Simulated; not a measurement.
# Simulated STM of H-SnSn-H chair, 2 layers, AA, part 3 of 3

Wanted: filled- and empty-state images of H-SnSn-H chair, 2 layers, AA.

Plane-wave DFT, PBE-D4, built-in PAW (the session's first sound run).

So far. Step 3 (Band densities for the images): Over the biases and setpoints the corrugation runs from 0.052 to 0.67 Å. Step 4 (Another functional: hamiltonian.xc = "r2scan"): The gap is 0.56 eV.

## 5. Another functional: hamiltonian.xc = "lda"

This step: plane-wave DFT, LDA, built-in PAW; Tersoff-Hamann images, but for the change named below.

The geometry is kept and the functional is LDA; other changes against the main runs: but for the change named below files and no dispersion term, which doesn't act on the electrons.

File input.yaml:

```yaml
crystal:
  lattice:
    - [4.6813082291, 0.0, 0.0]
    - [-2.3406541145, 4.0541318493, 0.0]
    - [0.0, 0.0, 26.0695558239]
  atoms:
    - { symbol: H, position: [0.6666666667, 0.3333333333, 0.326050818] }
    - { symbol: Sn, position: [0.6666666667, 0.3333333333, 0.3927264673] }
    - { symbol: Sn, position: [0.3333333333, 0.6666666667, 0.4242376783] }
    - { symbol: H, position: [0.3333333333, 0.6666666667, 0.4908203565] }
    - { symbol: H, position: [0.6666666667, 0.3333333333, 0.5091796435] }
    - { symbol: Sn, position: [0.6666666667, 0.3333333333, 0.5757623217] }
    - { symbol: Sn, position: [0.3333333333, 0.6666666667, 0.6072735327] }
    - { symbol: H, position: [0.3333333333, 0.6666666667, 0.673949182] }
kpoints:
  mp_grid: { grid: [18, 18, 1] }
hamiltonian:
  xc: lda
scf:
  occupations: { method: fermi_dirac, width: 0.05 }
  convergence: { dr2_threshold: 1.0e-09 }
  n_extra_bands: 15
efield:
  axis: 3
  dipole_correction: true
  ramp_position: 0.97
  ramp_width: 0.06
output:
  band_densities: [{ e_range: [-2.0, 0] }, { e_range: [0, 2.0] }]
  write_potential: true
  write_density: true
  volumetric_format: npy
basis:
  ecutwfc: "600 eV"
```

Launch:

```sh
$ dft run input.yaml --threads 4 --pin off --max-ram 6144MiB --backend cpu --events-out ev --progress --plain --runs-dir out
```

Numbers of over 12 decimals in the logs are rounded to 6 here.

What it wrote:

```text
[...]
Crystal: 8 atoms, lattice volume = 494.765 Å³
Basis set: ecut = 600 eV, 16545 PW (Γ)
Bands: 45, of which v1, the nominal top of the filled ones, is band 30 counted from 1 (29 counted from 0)
Symmetry: 6 space group operations
k-points: 37 of 324 (time reversal used)
[...]
SCF iter   1: F=—  HF=-23578.636418 eV  |F-HF|=—  |Δ(HF+E_count)|=         —  Δρ=5.41e-3  dr2=1.43e-1  ethr=1.77e-3  p=0.000 e·Å  D=3.97e-14 V/Å  ΔV_dip=-0.00 eV  dr2_dipole=4.76e-10  V_vac-E_F(+/−)=5.24/5.24 eV  ⟨swp⟩=8.2  Hψ=8618  notcnv=0  defer=100
[...]
SCF iter  10: F=-23578.595409 eV  HF=-23578.595409 eV  |F-HF|=2.18e-11  |Δ(HF+E_count)|=  9.82e-10  Δρ=1.50e-7  dr2=1.31e-10  ethr=1.67e-12  p=-0.000 e·Å  D=-2.54e-7 V/Å  ΔV_dip=0.00 eV  dr2_dipole=3.73e-12  V_vac-E_F(+/−)=4.98/4.98 eV  ⟨swp⟩=15.1  Hψ=9038  notcnv=0
SCF 1 converged in 10 iterations: F = -23578.595409 eV  dr2 = 1.31e-10
[...]
SCF converged after 10 iterations
Free energy (F): -23578.595409 eV
[...]
Internal energy: -23578.594708 eV  (E = F + TS)
E sigma→0 (E₀):  -23578.595058 eV
Entropy (-TS):   -0.000701 eV (-0.088 meV/atom)
Fermi energy:    -1.482353 eV
Dipole field:    D = 0.000001 V/Å  (p = 0.000004 e·Å, saw-weighted, corrected)
Work function:   Φ+ = 4.9755 eV   Φ− = 4.9755 eV
[...]
--- Band table (eV; the first three rows and the last of 37) ---
  k-point 0: bands = [... 26 lower, -1.7452, -1.7452, -1.6063, -1.6063, -1.4537, -0.7870, 1.4047, 1.6961, ... 11 higher]
  k-point 1: bands = [... 26 lower, -2.2123, -2.0068, -1.8031, -1.6627, -0.8567, -0.5120, 1.4007, 1.6363, ... 11 higher]
  k-point 2: bands = [... 26 lower, -2.8365, -2.4370, -1.9559, -1.8120, -0.2886, -0.0860, 1.3943, 1.5855, ... 11 higher]
  k-point 36: bands = [... 26 lower, -4.2493, -4.0623, -3.7436, -3.7436, 1.5344, 1.7196, 1.7196, 2.8533, ... 11 higher]
--- Band densities, each state counted as filled ---
  window                                       electrons  max residual (eV)  cut levels
  e_range: [-2, 0]                              4.098765             4.5e-6           0
  e_range: [0, 2]                               2.123457             4.3e-4           0
```

Wall time 59 s (4 threads of Arm Neoverse V1, shared host); peak memory 2.1 GiB.

This step gave:

* energy at zero smearing: -23578.5951 eV
* dipole along the normal: 3.82e-6 e·Å
* decay constant at -2 V: 1.348 Å⁻¹
* decay constant at +2 V: 1.024 Å⁻¹

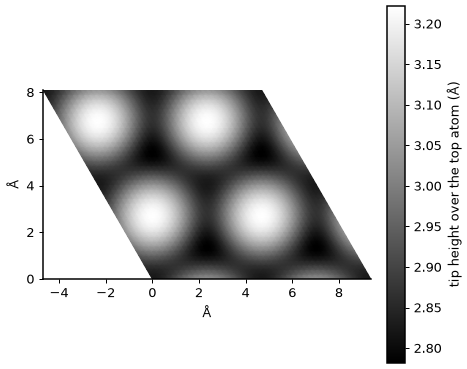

Tip height over the top atom over a1 and a2. Constant current at the density 1.910e-06 e/Å^3, sample bias -2 V. The cell is repeated, with its origin at the lower left corner.

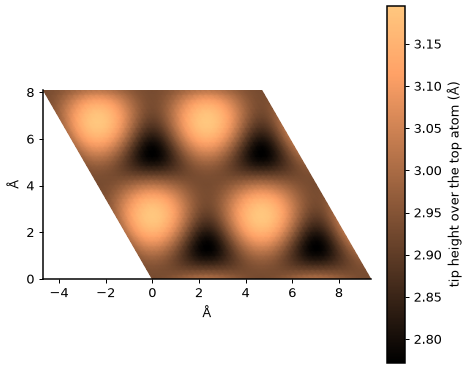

Tip height over the top atom over a1 and a2. Constant current at the density 1.249e-05 e/Å^3, sample bias +2 V. The cell is repeated, with its origin at the lower left corner.

The gap is 0.15 eV.

## 6. Another functional: hamiltonian.xc = "hse06"

This step: plane-wave DFT, HSE06, built-in PAW; Tersoff-Hamann images, but for the change named below.

The geometry is kept and the functional is HSE06; other changes against the main runs: but for the change named below files, k-mesh 18×18×1 → 7×7×1 and no dispersion term, which doesn't act on the electrons.

Edit input.yaml of step 5 so:

```diff
@@ -15,5 +15,5 @@
 kpoints:
-  mp_grid: { grid: [18, 18, 1] }
+  mp_grid: { grid: [7, 7, 1] }
 hamiltonian:
-  xc: lda
+  xc: hse06
 scf:
```

What it wrote:

```text
[...]
Crystal: 8 atoms, lattice volume = 494.765 Å³
Basis set: ecut = 600 eV, 16545 PW (Γ)
Bands: 45, of which v1, the nominal top of the filled ones, is band 30 counted from 1 (29 counted from 0)
Symmetry: 6 space group operations
k-points: 8 of 49 (time reversal used)
[...]
k-point 7: bands = [... 26 lower, -4.5131, -4.2884, -4.2222, -4.1668, 2.2607, 2.2824, 2.4238, 3.1393, ... 11 higher]
--- Band densities, each state counted as filled ---
  window                                       electrons  max residual (eV)  cut levels
  e_range: [-2, 0]                              2.367347             2.6e-4           0
  e_range: [0, 2]                               1.551020             8.2e-5           0
[key lines of the parts left out:]
Free energy (F): -24175.428848 eV
Fermi energy:    -1.282165 eV
Dipole field:    D = -0.000002 V/Å  (p = -0.000004 e·Å, saw-weighted, corrected)
Work function:   Φ+ = 4.8253 eV   Φ− = 4.8253 eV
```

Elapsed: 11 min, on 4 threads; peak memory 3.8 GiB.

The gap is 0.85 eV.

## 7. A changed input

This step: plane-wave DFT, PBE-D4, built-in PAW; Tersoff-Hamann images.

A run with a changed input: it repeats the earlier run that gave the images with kpoints.mp_grid.grid from [18, 18, 1] to [4, 4, 1]; its output block differs too.

Edit input.yaml of step 6 so:

```diff
@@ -15,5 +15,6 @@
 kpoints:
-  mp_grid: { grid: [7, 7, 1] }
+  mp_grid: { grid: [4, 4, 1] }
 hamiltonian:
-  xc: hse06
+  xc: pbe
+  dispersion: d4
 scf:
```

What it wrote:

```text
[...]
Crystal: 8 atoms, lattice volume = 494.765 Å³
Basis set: ecut = 600 eV, 16545 PW (Γ)
Bands: 45, of which v1, the nominal top of the filled ones, is band 30 counted from 1 (29 counted from 0)
Symmetry: 6 space group operations
k-points: 4 of 16 (time reversal used)
[...]
SCF iter   1: F=—  HF=-24159.499499 eV  |F-HF|=—  |Δ(HF+E_count)|=         —  Δρ=1.40e-3  dr2=3.32e-2  ethr=1.77e-3  p=0.000 e·Å  D=3.97e-14 V/Å  ΔV_dip=-0.00 eV  dr2_dipole=8.55e-8  V_vac-E_F(+/−)=4.87/4.87 eV  ⟨swp⟩=7.2  Hψ=889  notcnv=0  defer=5
[...]
SCF iter  10: F=-24159.494910 eV  HF=-24159.494910 eV  |F-HF|=8.00e-11  |Δ(HF+E_count)|=   1.72e-9  Δρ=1.05e-7  dr2=1.38e-10  ethr=1.67e-12  p=-0.000 e·Å  D=-8.24e-7 V/Å  ΔV_dip=0.00 eV  dr2_dipole=4.14e-11  V_vac-E_F(+/−)=4.75/4.75 eV  ⟨swp⟩=14.5  Hψ=866  notcnv=0
SCF 1 converged in 10 iterations: F = -24159.494910 eV  dr2 = 1.38e-10
[...]
SCF converged after 10 iterations
Free energy (F): -24159.494910 eV
[...]
Internal energy: -24159.490846 eV  (E = F + TS)
E sigma→0 (E₀):  -24159.492878 eV
Entropy (-TS):   -0.004064 eV (-0.508 meV/atom)
Fermi energy:    -1.206252 eV
Dipole field:    D = 0.000005 V/Å  (p = 0.000013 e·Å, saw-weighted, corrected)
Work function:   Φ+ = 4.7472 eV   Φ− = 4.7473 eV
[...]
--- Band table (eV) ---
  k-point 0: bands = [... 26 lower, -1.5014, -1.5014, -1.3670, -1.3670, -1.0860, -0.4758, 1.6010, 1.9618, ... 11 higher]
  k-point 1: bands = [... 26 lower, -3.4903, -3.1129, -2.2342, -2.0887, 0.3167, 0.5391, 1.6649, 2.5105, ... 11 higher]
  k-point 2: bands = [... 26 lower, -3.8899, -3.5393, -2.7275, -2.5788, 0.0956, 0.1738, 2.0182, 2.0715, ... 11 higher]
  k-point 3: bands = [... 26 lower, -3.7691, -3.6011, -3.3991, -3.3924, 1.7963, 2.0096, 2.1940, 2.3530, ... 11 higher]
--- Band densities, each state counted as filled ---
  window                                       electrons  max residual (eV)  cut levels
  e_range: [-2, 0]                              3.500000             3.3e-6           0
  e_range: [0, 2]                               2.500000             7.9e-5           0
```

It took 8.8 s on 4 threads; peak memory 1 GiB.

```tsv
quantity	this run	earlier run	difference
decay constant at -2 V (Å⁻¹)	1.380	1.313	0.067
corrugation at -2 V, setpoint from 3 Å (Å)	0.3390	0.3931	-0.054
decay constant at +2 V (Å⁻¹)	0.9963	0.9916	0.0047
corrugation at +2 V, setpoint from 3 Å (Å)	0.3912	0.4369	-0.046
```

What moves beyond 0.01 in its unit (for the dipole 0.5 % and 5e-5 e·Å, for corrugations under 0.1 Å a tenth of their size): decay constant at -2 V (+0.0674 Å⁻¹), corrugation at -2 V, setpoint from 3 Å (-0.0541 Å) and corrugation at +2 V, setpoint from 3 Å (-0.0457 Å).

The change shows in the results, which are not taken further.

## 8. A changed input

Another changed input: it repeats the earlier run that gave the images with efield.dipole_correction from true to false and efield.amplitude to 0.1; its output block differs too.

Edit input.yaml of step 7 so:

```diff
@@ -15,3 +15,3 @@
 kpoints:
-  mp_grid: { grid: [4, 4, 1] }
+  mp_grid: { grid: [18, 18, 1] }
 hamiltonian:
@@ -25,5 +25,6 @@
   axis: 3
-  dipole_correction: true
+  dipole_correction: false
   ramp_position: 0.97
   ramp_width: 0.06
+  amplitude: 0.1
 output:
```

What it wrote:

```text
[...]
Crystal: 8 atoms, lattice volume = 494.765 Å³
Basis set: ecut = 600 eV, 16545 PW (Γ)
Bands: 45, of which v1, the nominal top of the filled ones, is band 30 counted from 1 (29 counted from 0)
Symmetry: 6 space group operations
k-points: 37 of 324 (time reversal used)
[...]
SCF iter   1: F=—  HF=-24159.719288 eV  |F-HF|=—  |Δ(HF+E_count)|=         —  Δρ=1.82e-3  dr2=1.08e-1  ethr=1.77e-3  p=0.000 e·Å  V_vac-E_F(+/−)=5.94/3.60 eV  ⟨swp⟩=8.0  Hψ=8550  notcnv=0  defer=94
[...]
SCF iter  10: F=-24159.698151 eV  HF=-24159.698151 eV  |F-HF|=1.46e-11  |Δ(HF+E_count)|=   1.43e-9  Δρ=9.19e-8  dr2=5.14e-11  ethr=1.13e-12  p=0.120 e·Å  V_vac-E_F(+/−)=5.85/3.62 eV  ⟨swp⟩=3.8  Hψ=5180  notcnv=0
SCF 1 converged in 10 iterations: F = -24159.698151 eV  dr2 = 5.14e-11
[...]
SCF converged after 10 iterations
[...]
Free energy (F): -24159.698151 eV
[...]
Internal energy: -24159.697791 eV  (E = F + TS)
E sigma→0 (E₀):  -24159.697971 eV
Entropy (-TS):   -0.000360 eV (-0.045 meV/atom)
Fermi energy:    -1.204512 eV
Dipole field:    D = 0.043993 V/Å  (p = 0.120288 e·Å, saw-weighted)
Work function:   not extracted (applied field tilts the vacuum); planar V_es + V_field profile in the machine report
[...]
--- Band table (eV; the first three rows and the last of 37) ---
  k-point 0: bands = [... 26 lower, -1.5592, -1.5592, -1.3743, -1.3743, -1.1148, -0.4907, 1.5687, 1.9036, ... 11 higher]
  k-point 1: bands = [... 26 lower, -1.9790, -1.7778, -1.6169, -1.4310, -0.5705, -0.2156, 1.5680, 1.8625, ... 11 higher]
  k-point 2: bands = [... 26 lower, -2.6070, -2.2338, -1.7691, -1.5809, -0.0092, 0.2181, 1.5678, 1.8422, ... 11 higher]
  k-point 36: bands = [... 26 lower, -4.0421, -3.8253, -3.6487, -3.5851, 1.9330, 1.9847, 2.0089, 3.0906, ... 11 higher]
--- Band densities, each state counted as filled ---
  window                                       electrons  max residual (eV)  cut levels
  e_range: [-2, 0]                              3.802469             2.0e-6           0
  e_range: [0, 2]                               2.049383             1.6e-4           0
```

It took 61 s on 4 threads; peak memory 2.1 GiB.

```tsv
quantity	this run	earlier run	difference
dipole along the normal (e·Å)	0.1203	3.11e-7	0.12
decay constant at -2 V (Å⁻¹)	1.387	1.313	0.074
corrugation at -2 V, setpoint from 3 Å (Å)	0.4045	0.3931	0.011
decay constant at +2 V (Å⁻¹)	1.082	0.9916	0.090
corrugation at +2 V, setpoint from 3 Å (Å)	0.4122	0.4369	-0.025
```

The applied field differs between the two, so the dipoles differ in any case.

With the dipole correction off, the periodic images add a field of their own to the typed one.

Besides the dipole, what moves beyond 0.01 in its unit (for the dipole 0.5 % and 5e-5 e·Å, for corrugations under 0.1 Å a tenth of their size): decay constant at +2 V (+0.0903 Å⁻¹), decay constant at -2 V (+0.0741 Å⁻¹), corrugation at +2 V, setpoint from 3 Å (-0.0246 Å) and corrugation at -2 V, setpoint from 3 Å (+0.0114 Å).

These numbers are not those of the isolated slab.

## 9. Summary of results

* filled states, sample bias -1.2 V, setpoint the mean density at 3 Å: corrugation 0.24 Å, highest over H
* filled states, sample bias -1.2 V, setpoint the mean density at 5 Å: corrugation 0.061 Å, highest over H
* filled states, sample bias -2 V, setpoint the mean density at 3 Å: corrugation 0.39 Å, highest over H
* filled states, sample bias -2 V, setpoint the mean density at 5 Å: corrugation 0.12 Å, highest over H
* filled states, sample bias -2.8 V, setpoint the mean density at 3 Å: corrugation 0.67 Å, highest over H
* filled states, sample bias -2.8 V, setpoint the mean density at 5 Å: corrugation 0.27 Å, highest over H
* empty states, sample bias +1.2 V, setpoint the mean density at 3 Å: corrugation 0.24 Å, highest over H
* empty states, sample bias +1.2 V, setpoint the mean density at 5 Å: corrugation 0.052 Å, highest over H
* empty states, sample bias +2 V, setpoint the mean density at 3 Å: corrugation 0.44 Å, highest over H
* empty states, sample bias +2 V, setpoint the mean density at 5 Å: corrugation 0.16 Å, highest over H
* empty states, sample bias +2.8 V, setpoint the mean density at 3 Å: corrugation 0.46 Å, highest over H
* empty states, sample bias +2.8 V, setpoint the mean density at 5 Å: corrugation 0.10 Å, highest over H

In words: The bright spots lie over H in the filled states and over H in the empty states, with corrugations from 0.052 to 0.67 Å. Between 3 and 5 Å the density falls as exp(−2κz) with κ from 0.79 to 1.43 Å⁻¹, so the current drops by a factor of 4.8 to 18 per ångström. Biases count from the Fermi level of the run, which lies in the gap, so windows that don't reach a band edge give no image. The Tersoff-Hamann model takes an s-wave tip and leaves out forces between tip and sample. Spin-orbit coupling is left out, which matters for the bands of elements this heavy.

[Logs are printed without paths, hosts, clocks, repeated set-up lines and the standing remarks that a program may print on its own settings, such as how far it seeks lower states.]

[Hosts, paths, dates, database ids (printed as entryN), source tags and the programs' standing remarks are cut or masked in the printed files.]
